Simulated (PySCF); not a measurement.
C4H10ClFSi

Input

```
{"job": {"kind": "nmr", "xc": "PBE0", "basis": "pcSseg-1"}, "charge": 0, "multiplicity": 1}
C     -2.703790     0.421655     0.366665
C     -1.527041    -0.236249    -0.344049
C     -0.191328     0.174237     0.274339
Si     1.290683    -0.598305    -0.618711
C      2.890135    -0.041661     0.313568
F      3.996365    -0.573709    -0.285109
Cl     3.025147     1.735706     0.236913
H     -3.644704     0.113482    -0.082795
H     -2.718510     0.143221     1.418198
H     -2.631011     1.504921     0.299771
H     -1.631290    -1.321602    -0.292732
H     -1.539456     0.042096    -1.399200
H     -0.113183     1.263660     0.252169
H     -0.191715    -0.111157     1.329365
H      1.439791    -0.126581    -1.994524
H      1.289651    -2.063853    -0.555437
H      2.953257    -0.313831     1.370582
```

Run with:

```sh
OMP_NUM_THREADS=1 python probes_run.py task.json out
```

Geometry: GFN2-xTB.

Level of theory: PBE0/pcSseg-1, SCF density, gas phase, non-relativistic in PySCF 2.14.0.

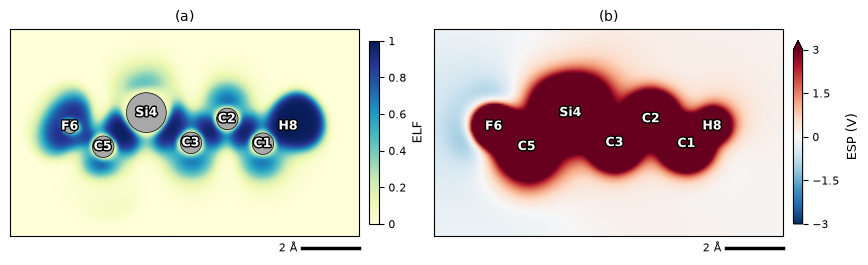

Figure 1. (a) electron localisation function; (b) molecular electrostatic potential on the plane of atoms Si4, C5 and F6. Grey discs cover the atomic cores in the ELF map.

What does the map show?

Answer. Atoms in the plane: C, Si, F and H. C–F (1.37 Å): the ELF peaks at about 0.85 between the atoms; a shared but strongly polarised pair. C–C (1.52 Å): the ELF peaks at about 0.95 between the atoms (a covalent bond). C–Si (1.89 Å): the ELF peaks at about 0.95 between the atoms (a shared electron pair). C–H (1.09 Å): the ELF climbs to about 1 towards the hydrogen, as it does in any bond to H (a covalent bond by its length). The ELF also peaks beside F6, away from the bonds: lone-pair regions. In this plane, outside the dense part of the molecule, the potential is most negative (−1.0 V) near F6.

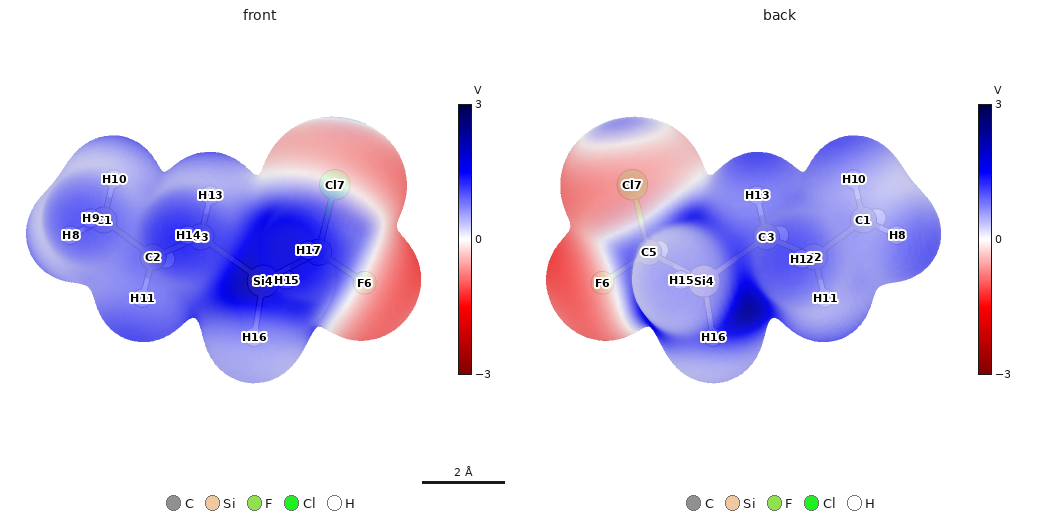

Figure 2. The molecular electrostatic potential painted on the density surface at 0.004 e/bohr³, seen from the front and from behind; red is negative and blue positive.

Describe the electrostatic potential map.

Answer. The most negative region (about −1.0 V, or −23 kcal/mol for a unit charge) lies over F6, the most positive (about +2.1 V, or +48 kcal/mol for a unit charge) over Si4. Cl7 shows a σ-hole: about +0.6 V, or +14 kcal/mol for a unit charge at the tip opposite its bond, against about −0.3 V, or −7 kcal/mol for a unit charge on its flanks.

What dipole moment does the calculation give?

Answer. Its dipole moment is 2.84 D.

The PBE0/pcSseg-1 NMR shielding run behind this (17 atoms in its input) took 64 s on one thread of Arm Neoverse N1, with a peak memory of 0.82 GiB. The host was shared, so the time is rough.
